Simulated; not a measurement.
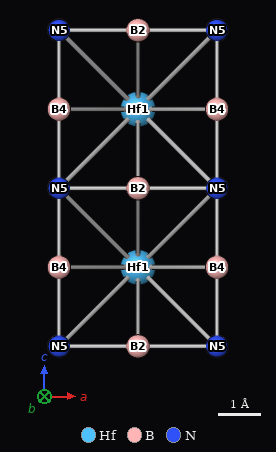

Solid HfB₃N (a generated structure, set up in Pm-3m) (coarse preliminary run), before the relaxation. Style: ball-and-stick. Shown: the cell of the calculation, repeated 1 × 1 × 2 with one cell outlined, along the b axis.

Level of theory: DFT PBE, scalar-relativistic, plane waves, PAW.

Input file:
```yaml
crystal:
  lattice:
    - [3.83788309, 0.0, 0.0]
    - [0.0, 3.83788309, 0.0]
    - [0.0, 0.0, 3.83788309]
  atoms:
    - { symbol: Hf, position: [0.5, 0.5, 0.5] }
    - { symbol: B, position: [0.5, 0.0, 0.0] }
    - { symbol: B, position: [0.0, 0.5, 0.0] }
    - { symbol: B, position: [0.0, 0.0, 0.5] }
    - { symbol: "N", position: [0.0, 0.0, 0.0] }
basis:
  ecutwfc: 420
kpoints:
  mp_grid: { grid: [4, 4, 4] }
hamiltonian:
  xc: pbe
scf:
  occupations: { method: gaussian, width: 0.1 }
  lower_state_search: "off"
output:
  forces: true
  stress: true
  eigenvalues: true
relax:
  adjacent_minimum: "off"
  f_tol: 0.04
  max_steps: 70
  cell: { stress_tol: 0.4 }
```

Launched with:
```bash
dft run input.yaml --threads 1 --pin off --max-ram 2560MiB --backend cpu --events-out ev --progress --plain --runs-dir out
```

Q: What does the optimiser find from here?

A: The atoms keep their places relative to the cell (all moves are under 0.005 Å). The drawn cell changes as follows: a = b = c 3.838 → 3.629 Å (−5.4 %); the volume changes by −15.4 %. Near-neighbour distances that change, for instance: Hf1–N5 3.324 → 3.143 Å, Hf1–B2 2.714 → 2.566 Å, B2–N5 1.919 → 1.815 Å. The space group stays Pm-3m (No. 221). After 3 accepted moves (4 points after the start) the energy has fallen by 137 meV per atom. All forces vanish by symmetry, so only the cell relaxes. The pressure goes from −21.69 to −0.26 GPa. At 1 point the geometry stayed and the basis and grid were re-selected for the new cell (energy shift of 1.5 meV per atom at most each time). Cost: 11 s on 1 thread of Arm Neoverse N1, with other jobs on the host, peak memory 0.32 GiB.

The structure at the end:

```
Hf B N
1.0
     3.62919    0.00000    0.00000
     0.00000    3.62919    0.00000
     0.00000    0.00000    3.62919
Hf B N
1 3 1
Direct
  0.50000 0.50000 0.50000
  0.50000 0.00000 0.00000
  0.00000 0.50000 0.00000
  0.00000 0.00000 0.50000
  0.00000 0.00000 0.00000
```

The end point in the same view:

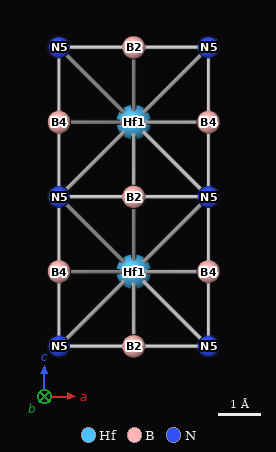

Limits of the set-up: the k-point mesh may be coarse for a cell with partly filled bands.
